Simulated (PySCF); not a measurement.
# C5H5ClNS (charge −1): what the fields show

Input

```
{"job": {"xc": "PBE0", "basis": "pcSseg-1", "kind": "nmr", "pop": true}, "charge": -1, "multiplicity": 1}
C      1.626540     1.119730     0.158547
C      0.997920    -0.010326     0.441399
Cl     1.369288    -0.894956     1.904167
C     -0.120486    -0.553760    -0.383946
C     -0.439107    -1.920993    -0.102395
N     -0.762082    -3.003469     0.106464
C     -1.409636     0.330031    -0.171249
S     -1.224475     1.942289    -0.904618
H      1.306819     1.691286    -0.696978
H      2.366936     1.545646     0.813336
H      0.137230    -0.464649    -1.447535
H     -1.603052     0.413553     0.904635
H     -2.250284    -0.193894    -0.639555
```

Run with:

```sh
OMP_NUM_THREADS=1 python ens_run.py task.json out
```

Geometry: GFN2-xTB.

The calculation used PySCF 2.14.0, PBE0/pcSseg-1, SCF density, gas phase, non-relativistic.

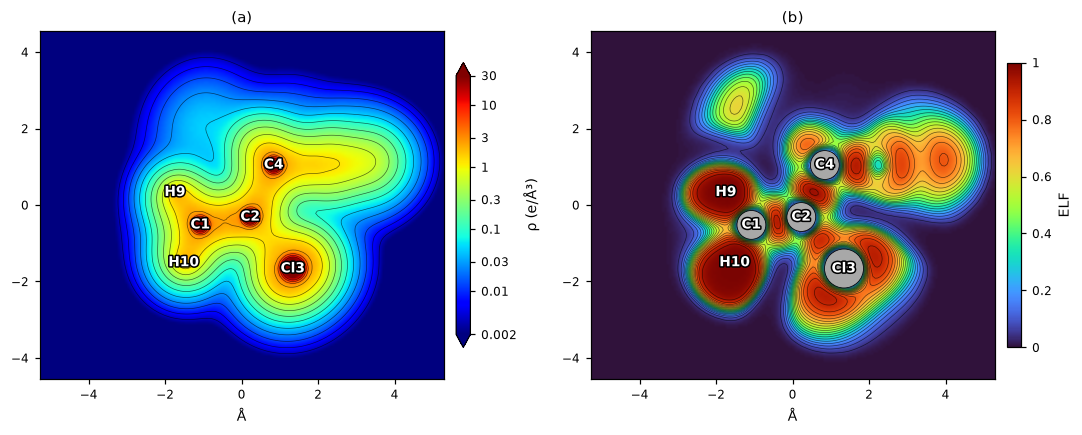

Figure 1. (a) total electron density; (b) electron localisation function on the plane of atoms Cl3, C2 and C4. Grey discs cover the atomic cores in the ELF map.

Question: Describe what can be read from this map.

Answer: Atoms in the plane: C, Cl and H.
C–C (1.32 Å): the density is about 2.3 e/Å³ at the midpoint; the ELF peaks at about 0.90 between the atoms; a multiple bond.
C–Cl (1.75 Å): ρ is about 1.4 e/Å³ halfway; the ELF peaks at about 0.90 between the atoms: a covalent bond.
C–H (1.08 Å): the density is about 2 e/Å³ at the midpoint; the ELF climbs to about 1 towards the hydrogen, as it does in any bond to H; a covalent bond by its length.
C–C (1.49 Å): ρ at the midpoint is about 1.7 e/Å³; the ELF peaks at about 0.95 between the atoms, as expected for localised, covalent bonding.
The ELF also peaks beside Cl3 and N6, away from the bonds: lone-pair regions.

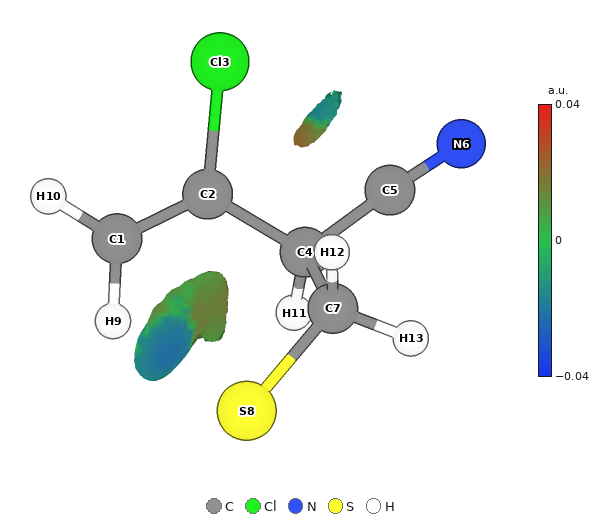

Figure 2. Non-covalent interaction (NCI) plot: the surface where the reduced density gradient is 0.5, for densities under 0.05 a.u., coloured by sign(λ₂)ρ; seen at a tilt.

Question: Which non-covalent interactions does the plot reveal?

Answer: H9···S8 (2.6 Å): a weak contact, attractive (blue-green) on one side and crowded (olive to red) on the other; between C5 and C4 on one side and Cl3 on the other: a weak contact, attractive (blue-green) on one side and crowded (olive to red) on the other.

Cost: the PBE0/pcSseg-1 NMR shielding run behind this (13 atoms in its input) took 90 s of wall time on one thread of Intel Xeon at 2.5 GHz, with a peak memory of 0.8 GiB. The host was shared with other jobs, which can slow a run.
